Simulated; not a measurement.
# Single-point calculation of Sc

Sc (Fm-3m, 1 atom in the cell), set up with DFT, LDA, all-electron LAPW.

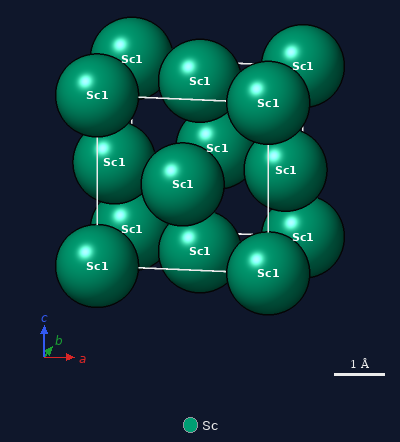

The structure as given in the input (spheres-only view of the cell 4 times as large as that of the calculation, set on its symmetry axes, seen slightly off an axis; atoms are numbered from 1 in the order of the input). An atom can appear more than once, as a periodic image.

Input file:
```yaml
crystal:
  lattice:
    - [0.0, 1.7774975443, 1.7774975443]
    - [1.7774975443, 0.0, 1.7774975443]
    - [1.7774975443, 1.7774975443, 0.0]
  atoms:
    - { symbol: sc, position: [0.0, 0.0, 0.0] }
kpoints:
  mp_grid: { grid: [15, 15, 15] }
scf:
  occupations: { method: fermi_dirac, width: 0.1 }
  max_iter: 80
hamiltonian:
  xc: lda
  pseudopotentials: { kind: all_electron, lapw: { basis_error: 0.001 } }
output:
  forces: true
  stress: true
  eigenvalues: true
  populations: true
```

Launched with:
```bash
dft run input.yaml --threads 1 --pin off --max-ram 2048MiB --backend cpu --events-out ev --progress --plain --runs-dir out
```

What the program printed:
```
Error: YAML parse error: error: line 7 column 17: `sc` is not an element symbol (H … Og, case-exact)
 --> <input>:7:17
  |
5 |     - [1.7774975443, 1.7774975443, 0.0]
6 |   atoms:
7 |     - { symbol: sc, position: [0.0, 0.0, 0.0] }
  |                 ^ `sc` is not an element symbol (H … Og, case-exact)
8 | kpoints:
9 |   mp_grid: { grid: [15, 15, 15] }
  |
```

Outcome:

| quantity | value |
| --- | --- |
| outcome | refused by the program |
| space group (tolerance 0.01 Å) | Fm-3m (225) |
| hardware | 1 thread of Arm Neoverse V1, 112 GiB of memory available, shared host |

A setting was made wrong on purpose: an unknown element (`crystal.atoms[0].symbol`). The program refused the input: “YAML parse error: error: line 7 column 17: `sc` is not an element symbol (H … Og, case-exact) --> <input>:7:17 | 5 | - [1.7774975443, 1.7774975443, 0.0] 6 | atoms: 7 | - { symbol: sc, position: [0.0, 0.0, 0.0] } | ^ `sc` is not an element symbol (H … Og, case-exact) 8 | kpoints: 9 | mp_grid: { grid: [15, 15, 15] } |”

The run behind this lasted 0.03 s of wall time on one thread of Arm Neoverse V1. The machine was shared with other jobs. The program was a development build.
